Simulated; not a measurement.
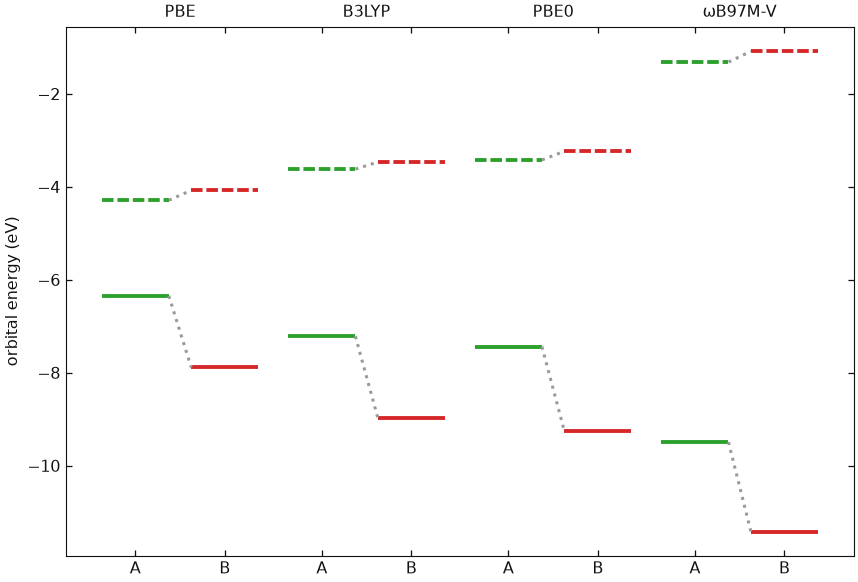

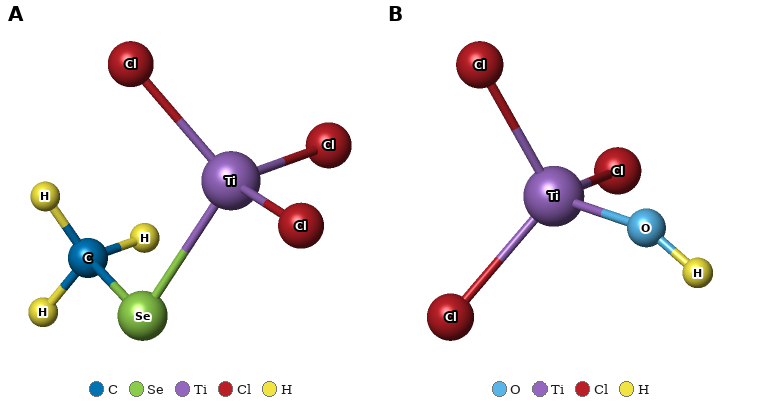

One change: A, CH₃Cl₃SeTi (SMILES C[Se][Ti]([Cl])([Cl])[Cl]), becomes B, TiHOCl₃ (SMILES [OH][Ti]([Cl])([Cl])[Cl]). CH₃Se (bound through Se) on Ti is replaced by OH. HOMO (solid) and LUMO (dashed) computed in def2-TZVPP at PBE0-D4/def2-TZVP geometries, both minima by their frequencies, gas phase.

### What does the change do to HOMO and LUMO?

PBE: the HOMO falls by 1.54 eV, the LUMO rises by 0.21 eV, and the separation goes from 2.06 to 3.81 eV. B3LYP: the HOMO falls by 1.75 eV, the LUMO rises by 0.15 eV, and the separation goes from 3.60 to 5.50 eV. PBE0: the HOMO falls by 1.81 eV, the LUMO rises by 0.19 eV, and the separation goes from 4.02 to 6.02 eV. ωB97M-V: the HOMO falls by 1.92 eV, the LUMO rises by 0.23 eV, and the separation goes from 8.18 to 10.33 eV.

### Do the functionals agree on the effect?

They agree on the direction for both levels; the HOMO shift lies between −1.92 and −1.54 eV and the LUMO shift between 0.15 and 0.23 eV, while the separations themselves differ by up to 6.5 eV between functionals.
